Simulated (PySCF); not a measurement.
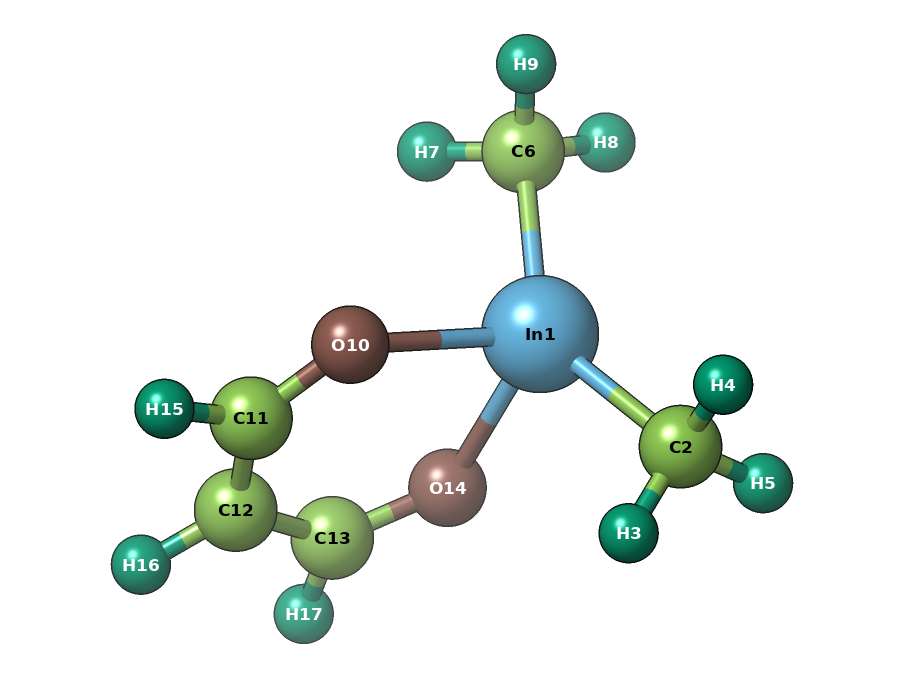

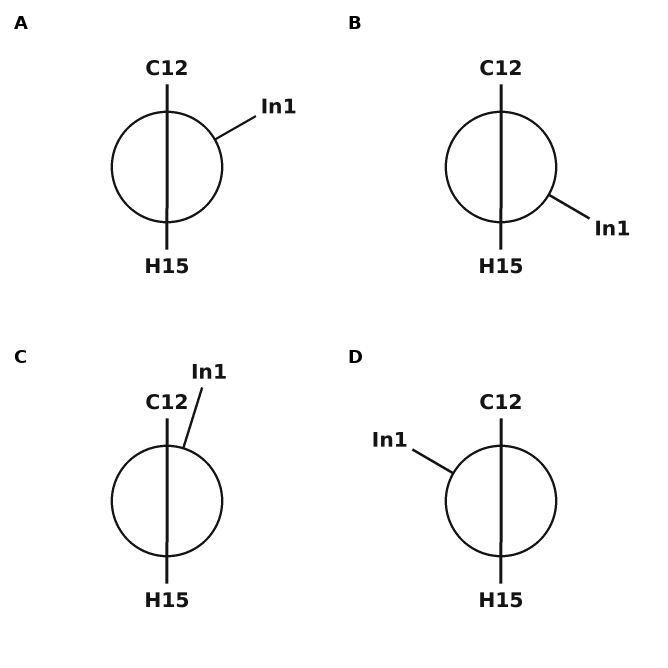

Atoms fade into the background with distance from the viewer. Bonds that would overlap in a projection are set slightly apart. Computed geometry: PBE0-D3(BJ)/def2-SVP optimisation. No frequency run is at hand to confirm it as a minimum.

Which Newman projection shows the view along C11–O10, with C11 in front?

Answer. C. The torsion angle C12–C11–O10–In1 is 0°, synperiplanar (eclipsed).

The PBE0-D3(BJ)/def2-SVP geometry optimisation behind this (17 atoms in its input) needed 2.6 min on one thread of Arm Neoverse V2, with a peak memory of 0.7 GiB. The host was shared, so the time is rough.
